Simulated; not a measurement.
```xyz
8
charge 0, multiplicity 1
C    -0.3622    2.1144    0.1346
C    -0.1554    0.6860    0.0865
C    -0.0014   -0.5221    0.0519
Si    0.4833   -2.2732   -0.0100
H    -1.2476    2.4045   -0.4369
H     0.5019    2.6595   -0.2534
H    -0.5202    2.4286    1.1705
H    -0.9530   -2.7903    0.0033
```

Describe the molecule in this file.

It has 8 atoms: 3 carbon, 4 hydrogen and 1 silicon (C₃H₄Si). Coordination, clear cases only: 1 C tetrahedral; 1 C linear; 1 Si bent.

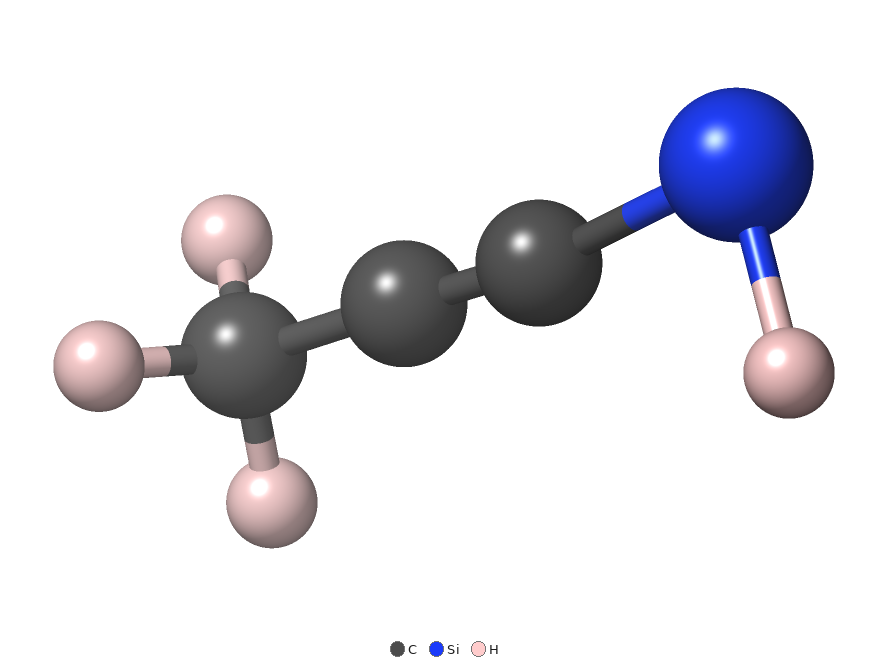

The picture comes from a calculation with the program.

The CCSD(T)/def2-TZVPP run behind this (8 atoms in its input) needed 44 s on 2 threads of Arm Neoverse V1. The host was shared with other jobs. The program was a development build.
